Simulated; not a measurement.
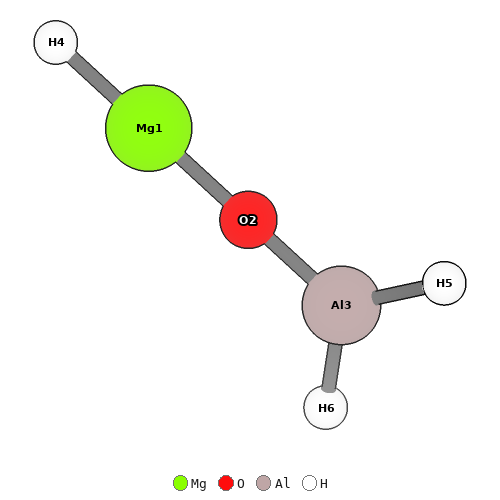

The system is AlH₃MgO (SMILES [MgH][O][AlH2]) with the probe H2O; the picture shows it without the atoms that are moved over the map. The probe is moved over a plane parallel to the molecule's main plane, 2.85 Å above it. The first coordinate is: x of the probe's O atom; the second: y of the probe's O atom. Nothing is relaxed (molecule and probe rigid, the probe upright with O nearest the plane). The grid has 23 × 13 points. Points are written as (first, second). Energies: kJ/mol, counted from the lowest grid point. These are results of an electronic-structure code, RKS PBE0-D4/def2-SVPD, not measurements.

Range: x of the probe's O atom from −4.84 to 4.84 Å; y of the probe's O atom from −2.64 to 2.64 Å.

Question: What will the energy surface look like?

Answer: The lowest grid point is at (−1.76 Å, 0.00 Å). There is a further well near (1.76 Å, 0.00 Å) (9.3 kJ/mol above the lowest at that grid point). The highest grid point, (−4.40 Å, 0.00 Å), lies 39.5 kJ/mol above the lowest. On the interpolated surface the easiest way out of the lowest well to the well at about (1.84 Å, 0.19 Å) passes a barrier of about 31 kJ/mol. Fitted over the points near the minimum, the curvatures are about 0.14 and 0.52 eV/Å² along the soft and the stiff direction.

```csv
"y of the probe's O atom ↓, x of the probe's O atom →",−4.40,−3.52,−2.64,−1.76,−0.88,0.00,0.88,1.76,2.64,3.52,4.40
2.64,35.3,31.8,26.4,23.7,26.8,30.9,31.8,32.0,33.8,35.6,36.3
2.20,35.8,31.5,23.8,19.6,24.4,30.4,30.2,29.2,32.0,34.8,36.1
1.76,36.5,31.5,20.9,14.7,22.0,30.7,28.5,25.0,29.1,33.6,35.7
1.32,37.4,32.0,18.2,9.5,20.0,32.2,26.9,19.5,25.1,32.2,35.4
0.88,38.4,33.0,16.0,4.7,18.7,34.6,25.8,13.7,20.9,30.8,35.1
0.44,39.2,34.0,14.7,1.3,18.0,37.0,25.3,9.7,18.1,30.0,34.9
0.00,39.5,34.4,14.2,0.0,17.8,38.1,25.6,9.3,18.3,30.2,35.0
−0.44,39.2,34.0,14.6,1.2,18.0,37.1,26.5,13.0,21.7,31.5,35.2
−0.88,38.4,33.0,16.0,4.6,18.6,34.8,27.8,19.3,27.0,33.4,35.5
−1.32,37.4,32.0,18.2,9.4,20.0,32.5,29.3,25.8,31.9,35.2,35.9
−1.76,36.5,31.4,20.8,14.6,22.0,31.1,30.8,30.7,35.1,36.4,36.3
−2.20,35.8,31.4,23.7,19.5,24.3,30.8,32.1,33.5,36.5,37.0,36.5
−2.64,35.3,31.8,26.3,23.6,26.7,31.3,33.2,34.9,36.9,37.2,36.7
```

The table holds every second grid line.

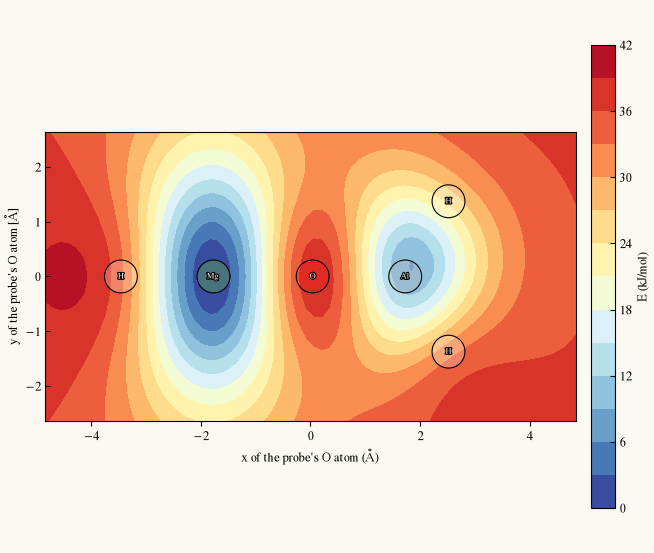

In the figure: filled contours, labelled circles for the molecule's atoms, projected on the plane. Between grid points the surface is interpolated.

The whole map (299 points run) took 48 min on 1 thread of Arm Neoverse N1, on a shared host.
